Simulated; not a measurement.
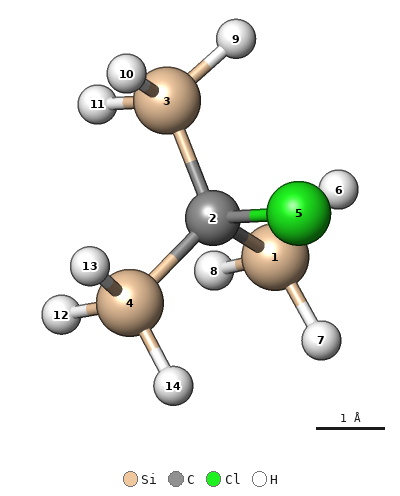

*The structure as given in the input (ball-and-stick view, seen at a tilt; atoms are numbered from 1 in the order of the input).*

Bond lengths as drawn: C–Cl 1.88 Å, C–Si 1.88 to 1.89 Å and H–Si 1.43 to 1.46 Å.

**Run report: CH9ClSi3, molecular dynamics (part 1 of 5)**

System: CH9ClSi3, SMILES [SiH3]C([SiH3])([SiH3])Cl.
Method: RKS PBE0-D4/STO-3G.

It belongs to a series of runs on one base structure; here: dynamics from the last frame of an earlier run. Figures and captions count atoms from 1; the log counts them from 0 in places.

**Input file**
```yaml
crystal:
  periodic: [false, false, false]
  atoms:
    - { symbol: Si, position_ang: [-1.698386, 0.625962, 0.205695] }
    - { symbol: C, position_ang: [0.125642, 0.317642, -0.190949] }
    - { symbol: Si, position_ang: [1.212025, 0.266253, 1.352207] }
    - { symbol: Si, position_ang: [0.380679, -1.11792, -1.373024] }
    - { symbol: Cl, position_ang: [0.698884, 1.807336, -1.188282] }
    - { symbol: H, position_ang: [-1.810545, 1.749268, 1.087088] }
    - { symbol: H, position_ang: [-2.451268, 0.872857, -1.001515] }
    - { symbol: H, position_ang: [-2.265306, -0.513354, 0.863451] }
    - { symbol: H, position_ang: [1.007346, 1.436218, 2.168426] }
    - { symbol: H, position_ang: [2.588916, 0.128158, 0.963905] }
    - { symbol: H, position_ang: [0.827332, -0.918031, 2.090216] }
    - { symbol: H, position_ang: [-0.057135, -2.323035, -0.740314] }
    - { symbol: H, position_ang: [1.815382, -1.204384, -1.637997] }
    - { symbol: H, position_ang: [-0.298321, -0.887424, -2.614538] }
basis:
  gaussian: { orbitals: STO-3G }
hamiltonian:
  xc: pbe0
  dispersion: d4
md:
  timestep: 0.25
  n_steps: 250
  ensemble: nvt_langevin
  temperature: 50.0
  initial_velocities: maxwell_boltzmann
  seed: 538087
  friction: 0.05
scf:
  lower_state_search: "off"
```

Run on 1 thread of Arm Neoverse V1, 24 GiB of memory available, shared host.

Run as:
```bash
dft run input.yaml --threads 1 --pin off --max-ram 2048MiB --backend cpu --events-out ev --progress --plain --runs-dir out
```

**Output**
```
Engine: dft, aarch64-unknown-linux-gnu
Functional definition: PBE0
  parameter a = 0.25
  parameter kappa = 0.804
  parameter beta = 0.06672455060314922
  exchange = (1 - a)*pbe_x(kappa = kappa, mu = beta*pi^2/3) + a*exact_x
  correlation = pbe_c(beta = beta)
these checks for a lower state are left out or cut short: stability, starts, cluster_reference, orbital_swaps, neighbouring_geometries, increment
662 factors; integrals over basis functions are off by at most 1.1e-5 eV
mean field evaluation 1: about -36900.1446 eV, gradient 2.3e1 eV
mean field evaluation 2: about -36901.0559 eV, gradient 1.8e1 eV
mean field evaluation 4: about -36902.1246 eV, gradient 3.5e-1 eV
mean field evaluation 8: about -36902.0972 eV, gradient 3.6e-3 eV
mean field -36902.09723281 eV, -1356.1270601659 hartree, gradient 1.0e-6 eV, S^2 0.000000; 0 other end points of the search recorded, 0 dependent functions left out
the calculation of the forces begins
reference -36902.09725153 eV, -1356.1270608539 hartree; 37, 37 occupied and 13, 13 virtual orbitals, 662 factors
md step     0: t =     0.00 fs  T =    46.4 K  F+E_penalty+E_count = -36902.49489771 eV  E_kin = 0.084019 eV  (12 SCF iters)
these checks for a lower state are left out or cut short: stability, starts, cluster_reference, orbital_swaps, neighbouring_geometries, increment
662 factors; integrals over basis functions are off by at most 1.1e-5 eV
mean field evaluation 16: about -36902.0960 eV, gradient 9.9e-2 eV
mean field -36902.09605382 eV, -1356.1270168387 hartree, gradient 1.9e-6 eV, S^2 0.000000; 0 other end points of the search recorded, 0 dependent functions left out
the calculation of the forces begins
reference -36902.09607254 eV, -1356.1270175266 hartree; 37, 37 occupied and 13, 13 virtual orbitals, 662 factors
md step     1: t =     0.25 fs  T =    45.4 K  F+E_penalty+E_count = -36902.49375880 eV  E_kin = 0.082138 eV  (11 SCF iters)
[... from here on the SCF iterations and repeated set-up lines of each step are left out, up to the last step ...]
md step     2: t =     0.50 fs  T =    44.6 K  F+E_penalty+E_count = -36902.49210265 eV  E_kin = 0.080678 eV  (11 SCF iters)
md step     3: t =     0.75 fs  T =    46.0 K  F+E_penalty+E_count = -36902.49013828 eV  E_kin = 0.083309 eV  (11 SCF iters)
md step     4: t =     1.00 fs  T =    49.6 K  F+E_penalty+E_count = -36902.48783209 eV  E_kin = 0.089672 eV  (11 SCF iters)
md step     5: t =     1.25 fs  T =    46.8 K  F+E_penalty+E_count = -36902.48523584 eV  E_kin = 0.084748 eV  (11 SCF iters)
md step     6: t =     1.50 fs  T =    47.0 K  F+E_penalty+E_count = -36902.48251165 eV  E_kin = 0.085099 eV  (11 SCF iters)
md step     7: t =     1.75 fs  T =    42.8 K  F+E_penalty+E_count = -36902.47967606 eV  E_kin = 0.077517 eV  (11 SCF iters)
md step     8: t =     2.00 fs  T =    43.8 K  F+E_penalty+E_count = -36902.47708368 eV  E_kin = 0.079191 eV  (11 SCF iters)
md step     9: t =     2.25 fs  T =    42.1 K  F+E_penalty+E_count = -36902.47501679 eV  E_kin = 0.076227 eV  (11 SCF iters)
md step    10: t =     2.50 fs  T =    41.8 K  F+E_penalty+E_count = -36902.47377466 eV  E_kin = 0.075613 eV  (11 SCF iters)
md step    11: t =     2.75 fs  T =    40.8 K  F+E_penalty+E_count = -36902.47323918 eV  E_kin = 0.073798 eV  (11 SCF iters)
md step    12: t =     3.00 fs  T =    41.4 K  F+E_penalty+E_count = -36902.47316629 eV  E_kin = 0.074835 eV  (11 SCF iters)
md step    13: t =     3.25 fs  T =    38.2 K  F+E_penalty+E_count = -36902.47374710 eV  E_kin = 0.069117 eV  (11 SCF iters)
md step    14: t =     3.50 fs  T =    35.6 K  F+E_penalty+E_count = -36902.47509422 eV  E_kin = 0.064474 eV  (11 SCF iters)
md step    15: t =     3.75 fs  T =    35.0 K  F+E_penalty+E_count = -36902.47682403 eV  E_kin = 0.063265 eV  (11 SCF iters)
md step    16: t =     4.00 fs  T =    34.8 K  F+E_penalty+E_count = -36902.47894376 eV  E_kin = 0.062966 eV  (11 SCF iters)
md step    17: t =     4.25 fs  T =    39.3 K  F+E_penalty+E_count = -36902.48146300 eV  E_kin = 0.071183 eV  (11 SCF iters)
md step    18: t =     4.50 fs  T =    37.2 K  F+E_penalty+E_count = -36902.48390843 eV  E_kin = 0.067318 eV  (11 SCF iters)
md step    19: t =     4.75 fs  T =    40.3 K  F+E_penalty+E_count = -36902.48618339 eV  E_kin = 0.072873 eV  (11 SCF iters)
md step    20: t =     5.00 fs  T =    44.7 K  F+E_penalty+E_count = -36902.48816016 eV  E_kin = 0.080858 eV  (11 SCF iters)
md step    21: t =     5.25 fs  T =    43.9 K  F+E_penalty+E_count = -36902.48937323 eV  E_kin = 0.079433 eV  (11 SCF iters)
md step    22: t =     5.50 fs  T =    48.1 K  F+E_penalty+E_count = -36902.48961959 eV  E_kin = 0.087119 eV  (11 SCF iters)
md step    23: t =     5.75 fs  T =    48.8 K  F+E_penalty+E_count = -36902.48865918 eV  E_kin = 0.088246 eV  (11 SCF iters)
md step    24: t =     6.00 fs  T =    47.5 K  F+E_penalty+E_count = -36902.48659032 eV  E_kin = 0.085900 eV  (11 SCF iters)
md step    25: t =     6.25 fs  T =    43.7 K  F+E_penalty+E_count = -36902.48382536 eV  E_kin = 0.079034 eV  (11 SCF iters)
md step    26: t =     6.50 fs  T =    38.8 K  F+E_penalty+E_count = -36902.48056500 eV  E_kin = 0.070161 eV  (11 SCF iters)
md step    27: t =     6.75 fs  T =    37.3 K  F+E_penalty+E_count = -36902.47691529 eV  E_kin = 0.067492 eV  (10 SCF iters)
md step    28: t =     7.00 fs  T =    38.0 K  F+E_penalty+E_count = -36902.47307267 eV  E_kin = 0.068781 eV  (11 SCF iters)
md step    29: t =     7.25 fs  T =    37.3 K  F+E_penalty+E_count = -36902.46923079 eV  E_kin = 0.067464 eV  (11 SCF iters)
md step    30: t =     7.50 fs  T =    32.6 K  F+E_penalty+E_count = -36902.46562443 eV  E_kin = 0.058926 eV  (11 SCF iters)
md step    31: t =     7.75 fs  T =    29.8 K  F+E_penalty+E_count = -36902.46218203 eV  E_kin = 0.053924 eV  (11 SCF iters)
md step    32: t =     8.00 fs  T =    28.7 K  F+E_penalty+E_count = -36902.45925058 eV  E_kin = 0.052027 eV  (11 SCF iters)
md step    33: t =     8.25 fs  T =    26.3 K  F+E_penalty+E_count = -36902.45754401 eV  E_kin = 0.047643 eV  (11 SCF iters)
md step    34: t =     8.50 fs  T =    27.5 K  F+E_penalty+E_count = -36902.45696980 eV  E_kin = 0.049802 eV  (11 SCF iters)
md step    35: t =     8.75 fs  T =    25.9 K  F+E_penalty+E_count = -36902.45727775 eV  E_kin = 0.046912 eV  (11 SCF iters)
md step    36: t =     9.00 fs  T =    31.5 K  F+E_penalty+E_count = -36902.45832663 eV  E_kin = 0.057077 eV  (11 SCF iters)
md step    37: t =     9.25 fs  T =    31.3 K  F+E_penalty+E_count = -36902.45977915 eV  E_kin = 0.056650 eV  (11 SCF iters)
md step    38: t =     9.50 fs  T =    33.2 K  F+E_penalty+E_count = -36902.46138679 eV  E_kin = 0.060028 eV  (11 SCF iters)
md step    39: t =     9.75 fs  T =    31.3 K  F+E_penalty+E_count = -36902.46328029 eV  E_kin = 0.056619 eV  (11 SCF iters)
md step    40: t =    10.00 fs  T =    34.7 K  F+E_penalty+E_count = -36902.46578118 eV  E_kin = 0.062818 eV  (11 SCF iters)
md step    41: t =    10.25 fs  T =    36.1 K  F+E_penalty+E_count = -36902.46859016 eV  E_kin = 0.065283 eV  (11 SCF iters)
md step    42: t =    10.50 fs  T =    39.7 K  F+E_penalty+E_count = -36902.47165555 eV  E_kin = 0.071796 eV  (11 SCF iters)
md step    43: t =    10.75 fs  T =    43.3 K  F+E_penalty+E_count = -36902.47481845 eV  E_kin = 0.078357 eV  (11 SCF iters)
md step    44: t =    11.00 fs  T =    39.7 K  F+E_penalty+E_count = -36902.47758273 eV  E_kin = 0.071757 eV  (11 SCF iters)
md step    45: t =    11.25 fs  T =    42.3 K  F+E_penalty+E_count = -36902.48016563 eV  E_kin = 0.076535 eV  (11 SCF iters)
md step    46: t =    11.50 fs  T =    43.8 K  F+E_penalty+E_count = -36902.48266822 eV  E_kin = 0.079241 eV  (11 SCF iters)
md step    47: t =    11.75 fs  T =    48.0 K  F+E_penalty+E_count = -36902.48482287 eV  E_kin = 0.086880 eV  (11 SCF iters)
md step    48: t =    12.00 fs  T =    50.5 K  F+E_penalty+E_count = -36902.48657644 eV  E_kin = 0.091370 eV  (11 SCF iters)
md step    49: t =    12.25 fs  T =    48.5 K  F+E_penalty+E_count = -36902.48772903 eV  E_kin = 0.087703 eV  (11 SCF iters)
md step    50: t =    12.50 fs  T =    48.3 K  F+E_penalty+E_count = -36902.48817269 eV  E_kin = 0.087441 eV  (11 SCF iters)
md step    51: t =    12.75 fs  T =    47.6 K  F+E_penalty+E_count = -36902.48822583 eV  E_kin = 0.086126 eV  (11 SCF iters)
md step    52: t =    13.00 fs  T =    45.4 K  F+E_penalty+E_count = -36902.48802588 eV  E_kin = 0.082218 eV  (11 SCF iters)
md step    53: t =    13.25 fs  T =    47.6 K  F+E_penalty+E_count = -36902.48749975 eV  E_kin = 0.086119 eV  (11 SCF iters)
md step    54: t =    13.50 fs  T =    49.3 K  F+E_penalty+E_count = -36902.48666926 eV  E_kin = 0.089143 eV  (11 SCF iters)
md step    55: t =    13.75 fs  T =    52.0 K  F+E_penalty+E_count = -36902.48530716 eV  E_kin = 0.094167 eV  (11 SCF iters)
md step    56: t =    14.00 fs  T =    51.6 K  F+E_penalty+E_count = -36902.48324292 eV  E_kin = 0.093397 eV  (11 SCF iters)
md step    57: t =    14.25 fs  T =    49.0 K  F+E_penalty+E_count = -36902.48076696 eV  E_kin = 0.088610 eV  (11 SCF iters)
md step    58: t =    14.50 fs  T =    47.3 K  F+E_penalty+E_count = -36902.47808283 eV  E_kin = 0.085597 eV  (11 SCF iters)
md step    59: t =    14.75 fs  T =    47.0 K  F+E_penalty+E_count = -36902.47552043 eV  E_kin = 0.085038 eV  (11 SCF iters)
md step    60: t =    15.00 fs  T =    45.8 K  F+E_penalty+E_count = -36902.47326540 eV  E_kin = 0.082840 eV  (11 SCF iters)
md step    61: t =    15.25 fs  T =    44.9 K  F+E_penalty+E_count = -36902.47133616 eV  E_kin = 0.081178 eV  (11 SCF iters)
md step    62: t =    15.50 fs  T =    40.4 K  F+E_penalty+E_count = -36902.46960826 eV  E_kin = 0.073117 eV  (11 SCF iters)
md step    63: t =    15.75 fs  T =    40.8 K  F+E_penalty+E_count = -36902.46815456 eV  E_kin = 0.073867 eV  (11 SCF iters)
md step    64: t =    16.00 fs  T =    42.1 K  F+E_penalty+E_count = -36902.46714317 eV  E_kin = 0.076155 eV  (11 SCF iters)
md step    65: t =    16.25 fs  T =    40.0 K  F+E_penalty+E_count = -36902.46652759 eV  E_kin = 0.072306 eV  (11 SCF iters)
md step    66: t =    16.50 fs  T =    38.4 K  F+E_penalty+E_count = -36902.46607856 eV  E_kin = 0.069427 eV  (11 SCF iters)
md step    67: t =    16.75 fs  T =    39.8 K  F+E_penalty+E_count = -36902.46599723 eV  E_kin = 0.072060 eV  (11 SCF iters)
md step    68: t =    17.00 fs  T =    41.7 K  F+E_penalty+E_count = -36902.46650135 eV  E_kin = 0.075372 eV  (11 SCF iters)
md step    69: t =    17.25 fs  T =    40.9 K  F+E_penalty+E_count = -36902.46721158 eV  E_kin = 0.073952 eV  (11 SCF iters)
md step    70: t =    17.50 fs  T =    38.6 K  F+E_penalty+E_count = -36902.46806044 eV  E_kin = 0.069813 eV  (11 SCF iters)
md step    71: t =    17.75 fs  T =    39.9 K  F+E_penalty+E_count = -36902.46895796 eV  E_kin = 0.072232 eV  (11 SCF iters)
md step    72: t =    18.00 fs  T =    37.9 K  F+E_penalty+E_count = -36902.46983568 eV  E_kin = 0.068497 eV  (11 SCF iters)
md step    73: t =    18.25 fs  T =    39.0 K  F+E_penalty+E_count = -36902.47066215 eV  E_kin = 0.070643 eV  (11 SCF iters)
md step    74: t =    18.50 fs  T =    38.9 K  F+E_penalty+E_count = -36902.47127498 eV  E_kin = 0.070467 eV  (11 SCF iters)
md step    75: t =    18.75 fs  T =    44.8 K  F+E_penalty+E_count = -36902.47181849 eV  E_kin = 0.081118 eV  (11 SCF iters)
md step    76: t =    19.00 fs  T =    49.5 K  F+E_penalty+E_count = -36902.47213971 eV  E_kin = 0.089514 eV  (11 SCF iters)
md step    77: t =    19.25 fs  T =    49.8 K  F+E_penalty+E_count = -36902.47192537 eV  E_kin = 0.090115 eV  (11 SCF iters)
md step    78: t =    19.50 fs  T =    50.0 K  F+E_penalty+E_count = -36902.47123365 eV  E_kin = 0.090558 eV  (11 SCF iters)
md step    79: t =    19.75 fs  T =    50.7 K  F+E_penalty+E_count = -36902.47002197 eV  E_kin = 0.091811 eV  (11 SCF iters)
md step    80: t =    20.00 fs  T =    51.4 K  F+E_penalty+E_count = -36902.46822892 eV  E_kin = 0.093089 eV  (11 SCF iters)
md step    81: t =    20.25 fs  T =    46.9 K  F+E_penalty+E_count = -36902.46614737 eV  E_kin = 0.084954 eV  (11 SCF iters)
md step    82: t =    20.50 fs  T =    48.1 K  F+E_penalty+E_count = -36902.46403098 eV  E_kin = 0.087074 eV  (11 SCF iters)
md step    83: t =    20.75 fs  T =    47.6 K  F+E_penalty+E_count = -36902.46225243 eV  E_kin = 0.086125 eV  (11 SCF iters)
md step    84: t =    21.00 fs  T =    46.4 K  F+E_penalty+E_count = -36902.46103672 eV  E_kin = 0.083957 eV  (11 SCF iters)
md step    85: t =    21.25 fs  T =    47.5 K  F+E_penalty+E_count = -36902.46013734 eV  E_kin = 0.086003 eV  (10 SCF iters)
md step    86: t =    21.50 fs  T =    46.6 K  F+E_penalty+E_count = -36902.45924280 eV  E_kin = 0.084329 eV  (10 SCF iters)
md step    87: t =    21.75 fs  T =    46.1 K  F+E_penalty+E_count = -36902.45845743 eV  E_kin = 0.083421 eV  (11 SCF iters)
md step    88: t =    22.00 fs  T =    42.2 K  F+E_penalty+E_count = -36902.45843939 eV  E_kin = 0.076395 eV  (11 SCF iters)
md step    89: t =    22.25 fs  T =    42.8 K  F+E_penalty+E_count = -36902.45935789 eV  E_kin = 0.077433 eV  (11 SCF iters)
md step    90: t =    22.50 fs  T =    44.1 K  F+E_penalty+E_count = -36902.46065018 eV  E_kin = 0.079798 eV  (11 SCF iters)
md step    91: t =    22.75 fs  T =    44.7 K  F+E_penalty+E_count = -36902.46203816 eV  E_kin = 0.080912 eV  (11 SCF iters)
md step    92: t =    23.00 fs  T =    45.2 K  F+E_penalty+E_count = -36902.46361965 eV  E_kin = 0.081822 eV  (11 SCF iters)
md step    93: t =    23.25 fs  T =    42.5 K  F+E_penalty+E_count = -36902.46509125 eV  E_kin = 0.076871 eV  (11 SCF iters)
md step    94: t =    23.50 fs  T =    40.2 K  F+E_penalty+E_count = -36902.46628338 eV  E_kin = 0.072803 eV  (11 SCF iters)
md step    95: t =    23.75 fs  T =    44.8 K  F+E_penalty+E_count = -36902.46734992 eV  E_kin = 0.081158 eV  (11 SCF iters)
md step    96: t =    24.00 fs  T =    45.5 K  F+E_penalty+E_count = -36902.46827742 eV  E_kin = 0.082407 eV  (11 SCF iters)
md step    97: t =    24.25 fs  T =    48.7 K  F+E_penalty+E_count = -36902.46892248 eV  E_kin = 0.088202 eV  (11 SCF iters)
md step    98: t =    24.50 fs  T =    46.9 K  F+E_penalty+E_count = -36902.46929810 eV  E_kin = 0.084797 eV  (11 SCF iters)
md step    99: t =    24.75 fs  T =    52.9 K  F+E_penalty+E_count = -36902.46928123 eV  E_kin = 0.095689 eV  (10 SCF iters)
md step   100: t =    25.00 fs  T =    53.6 K  F+E_penalty+E_count = -36902.46864896 eV  E_kin = 0.096935 eV  (10 SCF iters)
md step   101: t =    25.25 fs  T =    49.0 K  F+E_penalty+E_count = -36902.46760761 eV  E_kin = 0.088650 eV  (10 SCF iters)
md step   102: t =    25.50 fs  T =    51.5 K  F+E_penalty+E_count = -36902.46635090 eV  E_kin = 0.093241 eV  (11 SCF iters)
md step   103: t =    25.75 fs  T =    52.8 K  F+E_penalty+E_count = -36902.46489002 eV  E_kin = 0.095561 eV  (11 SCF iters)
md step   104: t =    26.00 fs  T =    48.3 K  F+E_penalty+E_count = -36902.46322809 eV  E_kin = 0.087352 eV  (10 SCF iters)
md step   105: t =    26.25 fs  T =    45.5 K  F+E_penalty+E_count = -36902.46149884 eV  E_kin = 0.082359 eV  (11 SCF iters)
md step   106: t =    26.50 fs  T =    47.9 K  F+E_penalty+E_count = -36902.45988828 eV  E_kin = 0.086673 eV  (11 SCF iters)
md step   107: t =    26.75 fs  T =    42.6 K  F+E_penalty+E_count = -36902.45838271 eV  E_kin = 0.077145 eV  (11 SCF iters)
md step   108: t =    27.00 fs  T =    40.5 K  F+E_penalty+E_count = -36902.45711544 eV  E_kin = 0.073361 eV  (11 SCF iters)
md step   109: t =    27.25 fs  T =    36.6 K  F+E_penalty+E_count = -36902.45622186 eV  E_kin = 0.066202 eV  (11 SCF iters)
md step   110: t =    27.50 fs  T =    39.9 K  F+E_penalty+E_count = -36902.45568181 eV  E_kin = 0.072154 eV  (11 SCF iters)
md step   111: t =    27.75 fs  T =    44.0 K  F+E_penalty+E_count = -36902.45564176 eV  E_kin = 0.079560 eV  (11 SCF iters)
md step   112: t =    28.00 fs  T =    43.8 K  F+E_penalty+E_count = -36902.45616004 eV  E_kin = 0.079283 eV  (11 SCF iters)
md step   113: t =    28.25 fs  T =    44.0 K  F+E_penalty+E_count = -36902.45702236 eV  E_kin = 0.079697 eV  (11 SCF iters)
md step   114: t =    28.50 fs  T =    48.9 K  F+E_penalty+E_count = -36902.45808692 eV  E_kin = 0.088440 eV  (11 SCF iters)
md step   115: t =    28.75 fs  T =    47.1 K  F+E_penalty+E_count = -36902.45919662 eV  E_kin = 0.085167 eV  (11 SCF iters)
md step   116: t =    29.00 fs  T =    48.5 K  F+E_penalty+E_count = -36902.46005136 eV  E_kin = 0.087770 eV  (11 SCF iters)
md step   117: t =    29.25 fs  T =    48.8 K  F+E_penalty+E_count = -36902.46082636 eV  E_kin = 0.088280 eV  (11 SCF iters)
md step   118: t =    29.50 fs  T =    47.4 K  F+E_penalty+E_count = -36902.46169263 eV  E_kin = 0.085834 eV  (11 SCF iters)
md step   119: t =    29.75 fs  T =    48.6 K  F+E_penalty+E_count = -36902.46258107 eV  E_kin = 0.087934 eV  (11 SCF iters)
md step   120: t =    30.00 fs  T =    48.2 K  F+E_penalty+E_count = -36902.46316503 eV  E_kin = 0.087309 eV  (11 SCF iters)
md step   121: t =    30.25 fs  T =    48.4 K  F+E_penalty+E_count = -36902.46328612 eV  E_kin = 0.087631 eV  (11 SCF iters)
md step   122: t =    30.50 fs  T =    48.7 K  F+E_penalty+E_count = -36902.46291333 eV  E_kin = 0.088198 eV  (11 SCF iters)
md step   123: t =    30.75 fs  T =    48.9 K  F+E_penalty+E_count = -36902.46199057 eV  E_kin = 0.088406 eV  (11 SCF iters)
md step   124: t =    31.00 fs  T =    49.4 K  F+E_penalty+E_count = -36902.46075917 eV  E_kin = 0.089344 eV  (11 SCF iters)
md step   125: t =    31.25 fs  T =    50.7 K  F+E_penalty+E_count = -36902.45929314 eV  E_kin = 0.091727 eV  (11 SCF iters)
md step   126: t =    31.50 fs  T =    51.3 K  F+E_penalty+E_count = -36902.45788465 eV  E_kin = 0.092796 eV  (11 SCF iters)
md step   127: t =    31.75 fs  T =    49.6 K  F+E_penalty+E_count = -36902.45669148 eV  E_kin = 0.089736 eV  (11 SCF iters)
md step   128: t =    32.00 fs  T =    49.3 K  F+E_penalty+E_count = -36902.45569987 eV  E_kin = 0.089138 eV  (11 SCF iters)
md step   129: t =    32.25 fs  T =    50.0 K  F+E_penalty+E_count = -36902.45486820 eV  E_kin = 0.090457 eV  (11 SCF iters)
md step   130: t =    32.50 fs  T =    50.9 K  F+E_penalty+E_count = -36902.45412469 eV  E_kin = 0.092077 eV  (11 SCF iters)
md step   131: t =    32.75 fs  T =    52.0 K  F+E_penalty+E_count = -36902.45337719 eV  E_kin = 0.094185 eV  (11 SCF iters)
md step   132: t =    33.00 fs  T =    56.3 K  F+E_penalty+E_count = -36902.45281901 eV  E_kin = 0.101837 eV  (11 SCF iters)
md step   133: t =    33.25 fs  T =    52.1 K  F+E_penalty+E_count = -36902.45247307 eV  E_kin = 0.094212 eV  (11 SCF iters)
md step   134: t =    33.50 fs  T =    56.7 K  F+E_penalty+E_count = -36902.45224299 eV  E_kin = 0.102675 eV  (11 SCF iters)
md step   135: t =    33.75 fs  T =    58.9 K  F+E_penalty+E_count = -36902.45243159 eV  E_kin = 0.106614 eV  (11 SCF iters)
md step   136: t =    34.00 fs  T =    58.9 K  F+E_penalty+E_count = -36902.45284987 eV  E_kin = 0.106671 eV  (11 SCF iters)
```

Time and hardware: the PBE0-D4/STO-3G dynamics run behind this (14 atoms in its input) took 11 min (wall time) on one thread of Arm Neoverse V1. The machine was shared, and the program was a development build.
